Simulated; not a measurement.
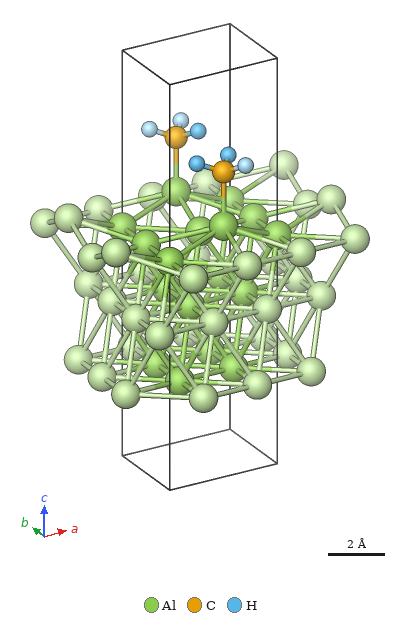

Fig. 1: The structure as given in the input (ball-and-stick view of the cell of the calculation, with the vacuum cut short, seen slightly off an axis; neighbours outside the cell are drawn fainter).

Nudged elastic band, with input and output: Al12H3C (part 1 of 2)

The run: nudged elastic band of Al12H3C (slab, 16 atoms in the cell). Method and program: DFT PBE, scalar-relativistic, plane waves, PAW, PAW set soft_1, no spin polarisation.

The run did not end well. The input holds or restrains some coordinates. It belongs to a series of runs on one base structure; here: band between the two ends.

### The input
```yaml
crystal:
  lattice:
    - [5.727565, 0.0, 0.0]
    - [2.863782, 4.960217, 0.0]
    - [0.0, 0.0, 16.676537]
  atoms:
    - { symbol: Al, position: [0.1666667, 0.1666667, 0.0599645] }
    - { symbol: Al, position: [0.6666667, 0.1666667, 0.0599645] }
    - { symbol: Al, position: [0.1666667, 0.6666667, 0.0599645] }
    - { symbol: Al, position: [0.6666667, 0.6666667, 0.0599645] }
    - { symbol: Al, position: [-0.1664908, 0.33322324, 0.20535979] }
    - { symbol: Al, position: [0.33426006, 0.33165265, 0.20557649] }
    - { symbol: Al, position: [-0.16789929, 0.83380922, 0.20565381] }
    - { symbol: Al, position: [0.33430665, 0.83395369, 0.20556132] }
    - { symbol: Al, position: [-4.392e-05, 0.00030232, 0.34731667] }
    - { symbol: Al, position: [0.50042174, -0.00031652, 0.39676632] }
    - { symbol: Al, position: [0.00036545, 0.49914907, 0.34734241] }
    - { symbol: Al, position: [0.50100606, 0.4996036, 0.34726931] }
    - { symbol: C, position: [0.50025306, -0.00023175, 0.51698759] }
    - { symbol: H, position: [0.59371548, 0.11335669, 0.54022716] }
    - { symbol: H, position: [0.29335071, 0.09314344, 0.5402908] }
    - { symbol: H, position: [0.6139915, -0.20720793, 0.54024819] }
basis:
  ecutwfc: 420.0
kpoints:
  mp_grid: { grid: [3, 3, 1] }
hamiltonian:
  xc: pbe
  pseudopotentials: { kind: paw, paw: { folder: soft_1 } }
scf:
  occupations: { method: fermi_dirac, width: 0.05 }
  lower_state_search: "off"
neb:
  images: 5
  f_tol: 0.05
  initial_path: idpp
  max_iterations: 36
  optimiser: lbfgs
  constraints: [{ sites: [0, 1, 2, 3] }]
  final_atoms:
    - { symbol: Al, position: [0.16666668, 0.16666666, 0.05996449] }
    - { symbol: Al, position: [0.66666668, 0.16666666, 0.05996449] }
    - { symbol: Al, position: [0.16666674, 0.66666663, 0.05996449] }
    - { symbol: Al, position: [0.66666673, 0.66666663, 0.05996449] }
    - { symbol: Al, position: [-0.15350977, 0.32854783, 0.19803102] }
    - { symbol: Al, position: [0.34141186, 0.33122605, 0.20150955] }
    - { symbol: Al, position: [-0.1849608, 0.84343042, 0.19162324] }
    - { symbol: Al, position: [0.34147565, 0.82943954, 0.20133129] }
    - { symbol: Al, position: [0.01201076, 0.00071231, 0.34429971] }
    - { symbol: Al, position: [0.5537691, -0.02756676, 0.34759474] }
    - { symbol: Al, position: [0.01166805, 0.48895567, 0.34471195] }
    - { symbol: Al, position: [0.51592523, 0.49325975, 0.33352611] }
    - { symbol: C, position: [0.23048412, 0.14156723, 0.41988531] }
    - { symbol: H, position: [1.05299392, -0.27246438, 0.26777708] }
    - { symbol: H, position: [0.23026173, 0.29413813, 0.46085785] }
    - { symbol: H, position: [0.21075042, 0.00010779, 0.4609532] }
  order_check: true
```

Command:
```bash
dft run input.yaml --threads 1 --pin off --max-ram 3072MiB --backend cpu --events-out ev --progress --plain --runs-dir out
```

### Output
```
Warning: neb: disabling space-group detection — the band's intermediate images generally break the endpoint symmetry, so no spatial operation reduces the k-mesh or symmetrises the density, except that a semilocal band can use its path's symmetry ahead of convergence; time reversal is kept, so that k and −k are solved as one point where they differ and the mesh holds both, and exact exchange and, on two spinor components, a DFT+U term hold to it where the run has them: on two components no moment then forms, and a state that bears one, which a typed moment (crystal.atoms[].spin; refused beside efield: under a hybrid functional) reaches, can lie lower, under hf by electronvolts; crystal.symmetry.detect: false (a key that needs symmetry detection or time reversal refuses this as the deck is read) with time_reversal: false beside it drops time reversal too
Engine: dft, aarch64-unknown-linux-gnu
Pseudopotentials: kind: paw
Pseudopotential: Al, paw, valence charge 3, recommended cutoff 420 eV (normal), [file]
Pseudopotential: C, paw, valence charge 4, recommended cutoff 420 eV (normal), [file]
Pseudopotential: H, paw, valence charge 1, recommended cutoff 420 eV (normal), [file]
Functional definition: PBE
  parameter kappa = 0.804
  parameter beta = 0.06672455060314922
  exchange = pbe_x(kappa = kappa, mu = beta*pi^2/3)
  correlation = pbe_c(beta = beta)
NEB image 0
Crystal: 16 atoms, lattice volume = 473.780 Å³
Basis set: ecut = 420 eV, 9343 PW (Γ), exchange–correlation on 80×80×240 points (8 copies of the dense FFT grid, shifted against one another)
Bands: 38, of which v1, the nominal top of the filled ones, is band 22 counted from 1 (21 counted from 0)
Symmetry: 1 space group operations
k-points: 5 of 9 (time reversal used)
Non-local potential: Al, projectors of the file, l = 0: 2, l = 1: 2, l = 2: 1
Non-local potential: C, projectors of the file, l = 0: 2, l = 1: 2, l = 2: 1
Non-local potential: H, projectors of the file, l = 0: 2, l = 1: 1
PAW form: soft (Blöchl's): semilocal exchange-correlation on the pseudo side does not see the compensation charge
PAW one-centre angular grid: Al, 110 points (default); XC on 64 Gauss nodes
PAW one-centre angular grid: C, 110 points (default); XC on 64 Gauss nodes
PAW one-centre angular grid: H, 110 points (default); XC on 64 Gauss nodes
Initial density: superposition of atomic densities (neutral atoms: chi_scale 0, normalization atom)
Initial wavefunctions: pseudopotential atomic-orbital guess
Functional: x = pbe(κ = 0.804, μ = 0.2195149727645171), c = pbe(β = 0.06672455060314922)
SCF iter   1: F=—  HF=-6751.176087 eV  |F-HF|=—  |Δ(HF+E_count)|=         —  Δρ=4.28e-2  dr2=1.70e1  ethr=3.10e-3  ⟨swp⟩=8.2  Hψ=1136  notcnv=0  defer=6
preconditioner: auto → LDOS  [metal: Δε(μ)=0.045 eV  Ē_g=7.224 eV  σ=0.050 eV  W_gap=0.22  n_scr=50 (ndim 8)  ℏωp=10.9 eV  f_vac=0.300  D(μ)=15.12/eV (n_scr^D=108)  β→1.0]
SCF iter   2: F=—  HF=-6749.660439 eV  |F-HF|=—  |Δ(HF+E_count)|=    1.52e0  Δρ=4.60e-2  dr2=1.78e1  ethr=3.10e-3  ⟨swp⟩=4.2  Hψ=591  notcnv=0  defer=35
SCF iter   3: F=—  HF=-6746.388821 eV  |F-HF|=—  |Δ(HF+E_count)|=    3.27e0  Δρ=6.29e-3  dr2=3.24e-1  ethr=3.10e-3  ⟨swp⟩=3.2  Hψ=478  notcnv=0  defer=35
SCF iter   4: F=—  HF=-6746.374094 eV  |F-HF|=—  |Δ(HF+E_count)|=   1.47e-2  Δρ=2.12e-3  dr2=9.59e-2  ethr=7.54e-4  ⟨swp⟩=2.4  Hψ=352  notcnv=0  defer=35
SCF iter   5: F=—  HF=-6746.366358 eV  |F-HF|=—  |Δ(HF+E_count)|=   7.74e-3  Δρ=1.05e-3  dr2=2.30e-2  ethr=2.23e-4  ⟨swp⟩=2.0  Hψ=212  notcnv=0  defer=35
SCF iter   6: F=—  HF=-6746.363639 eV  |F-HF|=—  |Δ(HF+E_count)|=   2.72e-3  Δρ=3.16e-4  dr2=1.65e-3  ethr=5.35e-5  ⟨swp⟩=2.2  Hψ=190  notcnv=0  defer=35
SCF iter   7: F=—  HF=-6746.363350 eV  |F-HF|=—  |Δ(HF+E_count)|=   2.89e-4  Δρ=1.18e-4  dr2=2.33e-4  ethr=3.85e-6  ⟨swp⟩=2.0  Hψ=288  notcnv=0  defer=35
SCF iter   8: F=—  HF=-6746.363336 eV  |F-HF|=—  |Δ(HF+E_count)|=   1.39e-5  Δρ=4.59e-5  dr2=8.41e-5  ethr=5.43e-7  ⟨swp⟩=2.8  Hψ=267  notcnv=0  defer=35
SCF iter   9: F=—  HF=-6746.363292 eV  |F-HF|=—  |Δ(HF+E_count)|=   4.41e-5  Δρ=2.29e-5  dr2=2.09e-5  ethr=1.96e-7  ⟨swp⟩=1.0  Hψ=187  notcnv=0  defer=35
SCF iter  10: F=—  HF=-6746.363290 eV  |F-HF|=—  |Δ(HF+E_count)|=   1.89e-6  Δρ=6.46e-6  dr2=2.10e-6  ethr=4.87e-8  ⟨swp⟩=2.8  Hψ=233  notcnv=0  defer=35
SCF iter  11: F=—  HF=-6746.363290 eV  |F-HF|=—  |Δ(HF+E_count)|=   4.86e-8  Δρ=3.51e-6  dr2=8.50e-7  ethr=4.88e-9  ⟨swp⟩=1.0  Hψ=155  notcnv=0  defer=35
SCF iter  12: F=-6746.363290 eV  HF=-6746.363290 eV  |F-HF|=3.69e-8  |Δ(HF+E_count)|=   6.08e-8  Δρ=1.46e-6  dr2=4.72e-8  ethr=2.33e-10  ⟨swp⟩=3.4  Hψ=670  notcnv=0
SCF 1 converged in 12 iterations: F = -6746.363290 eV  dr2 = 4.72e-8
  greatest PAW one-centre occupation: 0.652 electrons in one spin orbital (limit 2), on the C atom at site 12 (counted from 0), in its partial waves of l = 0
NSCF: frozen V_eff on 5 k-points
NEB image 6
SCF iter   1: F=—  HF=-6750.102599 eV  |F-HF|=—  |Δ(HF+E_count)|=         —  Δρ=4.24e-2  dr2=1.98e1  ethr=3.10e-3  ⟨swp⟩=8.4  Hψ=1185  notcnv=0  defer=5
preconditioner: auto → LDOS  [metal: Δε(μ)=0.045 eV  Ē_g=7.544 eV  σ=0.050 eV  W_gap=0.22  n_scr=50 (ndim 8)  ℏωp=10.9 eV  f_vac=0.372  D(μ)=7.23/eV (n_scr^D=38)  β→1.0]
SCF iter   2: F=—  HF=-6746.620115 eV  |F-HF|=—  |Δ(HF+E_count)|=    3.48e0  Δρ=2.64e-2  dr2=8.18e0  ethr=3.10e-3  ⟨swp⟩=7.0  Hψ=677  notcnv=0  defer=39
SCF iter   3: F=—  HF=-6745.201747 eV  |F-HF|=—  |Δ(HF+E_count)|=    1.42e0  Δρ=4.27e-3  dr2=2.68e-1  ethr=3.10e-3  ⟨swp⟩=6.4  Hψ=593  notcnv=0  defer=26
SCF iter   4: F=—  HF=-6745.154609 eV  |F-HF|=—  |Δ(HF+E_count)|=   4.71e-2  Δρ=1.60e-3  dr2=3.53e-2  ethr=6.23e-4  ⟨swp⟩=3.2  Hψ=345  notcnv=0  defer=30
SCF iter   5: F=—  HF=-6745.150950 eV  |F-HF|=—  |Δ(HF+E_count)|=   3.66e-3  Δρ=5.14e-4  dr2=5.17e-3  ethr=8.21e-5  ⟨swp⟩=2.2  Hψ=358  notcnv=0  defer=32
SCF iter   6: F=—  HF=-6745.150677 eV  |F-HF|=—  |Δ(HF+E_count)|=   2.73e-4  Δρ=2.26e-4  dr2=9.56e-4  ethr=1.20e-5  ⟨swp⟩=2.8  Hψ=276  notcnv=0  defer=32
SCF iter   7: F=—  HF=-6745.150511 eV  |F-HF|=—  |Δ(HF+E_count)|=   1.66e-4  Δρ=1.04e-4  dr2=2.94e-4  ethr=2.22e-6  ⟨swp⟩=2.6  Hψ=250  notcnv=0  defer=32
SCF iter   8: F=—  HF=-6745.150488 eV  |F-HF|=—  |Δ(HF+E_count)|=   2.34e-5  Δρ=3.72e-5  dr2=2.37e-5  ethr=6.84e-7  ⟨swp⟩=2.4  Hψ=240  notcnv=0  defer=32
SCF iter   9: F=—  HF=-6745.150439 eV  |F-HF|=—  |Δ(HF+E_count)|=   4.87e-5  Δρ=1.19e-5  dr2=3.33e-6  ethr=5.52e-8  ⟨swp⟩=2.2  Hψ=272  notcnv=0  defer=32
SCF iter  10: F=—  HF=-6745.150440 eV  |F-HF|=—  |Δ(HF+E_count)|=   3.95e-7  Δρ=4.24e-6  dr2=3.33e-7  ethr=7.75e-9  ⟨swp⟩=2.2  Hψ=255  notcnv=0  defer=32
SCF iter  11: F=-6745.150440 eV  HF=-6745.150440 eV  |F-HF|=3.73e-8  |Δ(HF+E_count)|=   9.37e-8  Δρ=1.50e-6  dr2=5.81e-8  ethr=2.33e-10  ⟨swp⟩=5.2  Hψ=633  notcnv=0
SCF 2 converged in 11 iterations: F = -6745.150440 eV  dr2 = 5.81e-8
  greatest PAW one-centre occupation: 0.649 electrons in one spin orbital (limit 2), on the C atom at site 12 (counted from 0), in its partial waves of l = 0
NSCF: frozen V_eff on 5 k-points
[...]
NEB end point (image 0): max|allowed force component| = 2.697e-2 eV/Å (the criterion of neb.relax_end_points is 1.000e-2)
NEB end point (image 6): max|allowed force component| = 2.051e-2 eV/Å (the criterion of neb.relax_end_points is 1.000e-2)
NEB image 1
preconditioner: auto → LDOS  [metal: Δε(μ)=0.023 eV  Ē_g=6.960 eV  σ=0.050 eV  W_gap=0.12  n_scr=50 (ndim 8)  ℏωp=10.9 eV  f_vac=0.311  D(μ)=15.78/eV (n_scr^D=108)  β→1.0]
  greatest PAW one-centre occupation: 0.657 electrons in one spin orbital (limit 2), on the C atom at site 12 (counted from 0), in its partial waves of l = 0
NEB image 2
preconditioner: auto → LDOS  [metal: Δε(μ)=0.012 eV  Ē_g=6.998 eV  σ=0.050 eV  W_gap=0.06  n_scr=50 (ndim 8)  ℏωp=10.9 eV  f_vac=0.332  D(μ)=8.22/eV (n_scr^D=50)  β→1.0]
  greatest PAW one-centre occupation: 0.674 electrons in one spin orbital (limit 2), on the C atom at site 12 (counted from 0), in its partial waves of l = 0
NEB image 3
preconditioner: auto → LDOS  [insulator: Δε(μ)=0.317 eV  Ē_g=7.624 eV  σ=0.050 eV  W_gap=0.59  n_scr=50 (ndim 8)  ℏωp=11.2 eV  f_vac=0.352  D(μ)=4.85/eV (n_scr^D=24)  ε∞_Penn≈3.2  β→1.0]
  greatest PAW one-centre occupation: 0.666 electrons in one spin orbital (limit 2), on the C atom at site 12 (counted from 0), in its partial waves of l = 0
NEB image 4
preconditioner: auto → LDOS  [insulator: Δε(μ)=0.149 eV  Ē_g=7.402 eV  σ=0.050 eV  W_gap=0.56  n_scr=50 (ndim 8)  ℏωp=10.9 eV  f_vac=0.360  D(μ)=5.88/eV (n_scr^D=36)  ε∞_Penn≈3.2  β→1.0]
  greatest PAW one-centre occupation: 0.658 electrons in one spin orbital (limit 2), on the C atom at site 12 (counted from 0), in its partial waves of l = 0
NEB image 5
preconditioner: auto → LDOS  [metal: Δε(μ)=0.087 eV  Ē_g=7.320 eV  σ=0.050 eV  W_gap=0.41  n_scr=50 (ndim 8)  ℏωp=10.9 eV  f_vac=0.355  D(μ)=8.35/eV (n_scr^D=50)  β→1.0]
  greatest PAW one-centre occupation: 0.651 electrons in one spin orbital (limit 2), on the C atom at site 12 (counted from 0), in its partial waves of l = 0
NEB iter   1: max|band force component| = 4.158e0 eV/Å  barrier→ = 3.6325 eV  barrier← = 2.4196 eV  Δτ_max = 0.0686 Å  (81 SCF iters)
NEB image 1
Initial density: handed on by an earlier stage of this run
Initial wavefunctions: those handed on with the density
preconditioner: auto → LDOS  [metal: Δε(μ)=0.007 eV  Ē_g=6.957 eV  σ=0.050 eV  W_gap=0.03  n_scr=50 (ndim 8)  ℏωp=11.2 eV  f_vac=0.355  D(μ)=16.76/eV (n_scr^D=120)  β→1.0]
NEB image 2
preconditioner: auto → LDOS  [metal: Δε(μ)=0.038 eV  Ē_g=6.946 eV  σ=0.050 eV  W_gap=0.19  n_scr=50 (ndim 8)  ℏωp=11.2 eV  f_vac=0.368  D(μ)=13.51/eV (n_scr^D=96)  β→1.0]
  greatest PAW one-centre occupation: 0.673 electrons in one spin orbital (limit 2), on the C atom at site 12 (counted from 0), in its partial waves of l = 0
NEB image 3
preconditioner: auto → LDOS  [metal: Δε(μ)=0.077 eV  Ē_g=7.063 eV  σ=0.050 eV  W_gap=0.36  n_scr=50 (ndim 8)  ℏωp=11.2 eV  f_vac=0.389  D(μ)=7.77/eV (n_scr^D=50)  β→1.0]
  greatest PAW one-centre occupation: 0.665 electrons in one spin orbital (limit 2), on the C atom at site 12 (counted from 0), in its partial waves of l = 0
NEB image 4
preconditioner: auto → LDOS  [metal: Δε(μ)=0.007 eV  Ē_g=7.241 eV  σ=0.050 eV  W_gap=0.04  n_scr=50 (ndim 8)  ℏωp=11.2 eV  f_vac=0.400  D(μ)=9.22/eV (n_scr^D=50)  β→1.0]
  greatest PAW one-centre occupation: 0.656 electrons in one spin orbital (limit 2), on the C atom at site 12 (counted from 0), in its partial waves of l = 0
NEB image 5
preconditioner: auto → LDOS  [metal: Δε(μ)=0.205 eV  Ē_g=7.196 eV  σ=0.050 eV  W_gap=0.50  n_scr=50 (ndim 8)  ℏωp=11.2 eV  f_vac=0.395  D(μ)=6.97/eV (n_scr^D=38)  β→1.0]
  greatest PAW one-centre occupation: 0.650 electrons in one spin orbital (limit 2), on the C atom at site 12 (counted from 0), in its partial waves of l = 0
NEB iter   2: max|band force component| = 3.530e0 eV/Å  barrier→ = 3.5532 eV  barrier← = 2.3403 eV  Δτ_max = 0.2000 Å  (39 SCF iters)
[... from here on the SCF iterations and repeated set-up lines of each step are left out, up to the last step ...]
NEB image 1
NEB image 2
NEB image 3
NEB image 4
NEB image 5
NEB iter   3: max|band force component| = 3.141e0 eV/Å  barrier→ = 3.2962 eV  barrier← = 2.0833 eV  Δτ_max = 0.2000 Å  (45 SCF iters)
NEB image 1
NEB image 2
NEB image 3
NEB image 4
NEB image 5
NEB iter   4: max|band force component| = 4.153e0 eV/Å  barrier→ = 3.0459 eV  barrier← = 1.8331 eV  Δτ_max = 0.0594 Å  (44 SCF iters)
NEB image 1
NEB image 2
NEB image 3
NEB image 4
NEB image 5
NEB iter   5: max|band force component| = 1.694e0 eV/Å  barrier→ = 2.9153 eV  barrier← = 1.7025 eV  Δτ_max = 0.0416 Å  (37 SCF iters)
NEB image 1
NEB image 2
NEB image 3
NEB image 4
NEB image 5
NEB iter   6: max|band force component| = 1.797e0 eV/Å  barrier→ = 2.7899 eV  barrier← = 1.5770 eV  Δτ_max = 0.0278 Å  (38 SCF iters)
NEB image 1
NEB image 2
NEB image 3
NEB image 4
NEB image 5
NEB iter   7: max|band force component| = 1.880e0 eV/Å  barrier→ = 2.6927 eV  barrier← = 1.4799 eV  Δτ_max = 0.0287 Å  (35 SCF iters)
NEB image 1
NEB image 2
NEB image 3
NEB image 4
NEB image 5
NEB iter   8: max|band force component| = 1.947e0 eV/Å  barrier→ = 2.5956 eV  barrier← = 1.3827 eV  Δτ_max = 0.0296 Å  (34 SCF iters)
NEB image 1
NEB image 2
NEB image 3
NEB image 4
NEB image 5
NEB iter   9: max|band force component| = 2.006e0 eV/Å  barrier→ = 2.4915 eV  barrier← = 1.2786 eV  Δτ_max = 0.0304 Å  (34 SCF iters)
NEB image 1
NEB image 2
NEB image 3
NEB image 4
NEB image 5
NEB iter  10: max|band force component| = 2.051e0 eV/Å  barrier→ = 2.3801 eV  barrier← = 1.1672 eV  Δτ_max = 0.0310 Å  (33 SCF iters)
NEB image 1
NEB image 2
NEB image 3
NEB image 4
NEB image 5
NEB iter  11: max|band force component| = 2.071e0 eV/Å  barrier→ = 2.2617 eV  barrier← = 1.0489 eV  Δτ_max = 0.0313 Å  (32 SCF iters)
NEB image 1
NEB image 2
NEB image 3
NEB image 4
NEB image 5
NEB iter  12: max|band force component| = 2.075e0 eV/Å  barrier→ = 2.2199 eV  barrier← = 1.0071 eV  Δτ_max = 0.0313 Å  (32 SCF iters)
NEB image 1
NEB image 2
NEB image 3
NEB image 4
NEB image 5
NEB iter  13: max|band force component| = 2.061e0 eV/Å  barrier→ = 2.2006 eV  barrier← = 0.9877 eV  Δτ_max = 0.2000 Å  (32 SCF iters)
NEB image 1
NEB image 2
NEB image 3
NEB image 4
NEB image 5
NEB iter  14: max|band force component| = 1.321e0 eV/Å  barrier→ = 2.0980 eV  barrier← = 0.8852 eV  Δτ_max = 0.2000 Å  (40 SCF iters)
NEB image 1
NEB image 2
NEB image 3
NEB image 4
NEB image 5
NEB iter  15: max|band force component| = 1.718e0 eV/Å  barrier→ = 2.0006 eV  barrier← = 0.7877 eV  Δτ_max = 0.0255 Å  (41 SCF iters)
NEB image 1
NEB image 2
NEB image 3
NEB image 4
NEB image 5
NEB iter  16: max|band force component| = 1.312e0 eV/Å  barrier→ = 1.9918 eV  barrier← = 0.7790 eV  Δτ_max = 0.1497 Å  (28 SCF iters)
NEB image 1
NEB image 2
NEB image 3
NEB image 4
NEB image 5
NEB iter  17: max|band force component| = 1.032e0 eV/Å  barrier→ = 1.9293 eV  barrier← = 0.7165 eV  Δτ_max = 0.0712 Å  (38 SCF iters)
NEB image 1
NEB image 2
NEB image 3
NEB image 4
NEB image 5
NEB iter  18: max|band force component| = 1.571e0 eV/Å  barrier→ = 1.8659 eV  barrier← = 0.6531 eV  Δτ_max = 0.0229 Å  (35 SCF iters)
NEB image 1
NEB image 2
NEB image 3
NEB image 4
NEB image 5
NEB iter  19: max|band force component| = 7.311e-1 eV/Å  barrier→ = 1.8494 eV  barrier← = 0.6366 eV  Δτ_max = 0.0309 Å  (28 SCF iters)
NEB image 1
NEB image 2
NEB image 3
NEB image 4
NEB image 5
NEB iter  20: max|band force component| = 1.139e0 eV/Å  barrier→ = 1.8038 eV  barrier← = 0.5909 eV  Δτ_max = 0.0165 Å  (32 SCF iters)
NEB image 1
NEB image 2
NEB image 3
NEB image 4
NEB image 5
NEB iter  21: max|band force component| = 7.317e-1 eV/Å  barrier→ = 1.7844 eV  barrier← = 0.5716 eV  Δτ_max = 0.0429 Å  (26 SCF iters)
NEB image 1
NEB image 2
NEB image 3
NEB image 4
NEB image 5
NEB iter  22: max|band force component| = 1.662e0 eV/Å  barrier→ = 1.7131 eV  barrier← = 0.5003 eV  Δτ_max = 0.0242 Å  (32 SCF iters)
NEB image 1
NEB image 2
NEB image 3
NEB image 4
NEB image 5
```

A run of the PBE path search behind this (16 atoms in its input) lasted 19 min of wall time on one thread of Arm Neoverse V2, with a peak memory of 0.68 GiB. The host was shared with other jobs. The program was a development build.
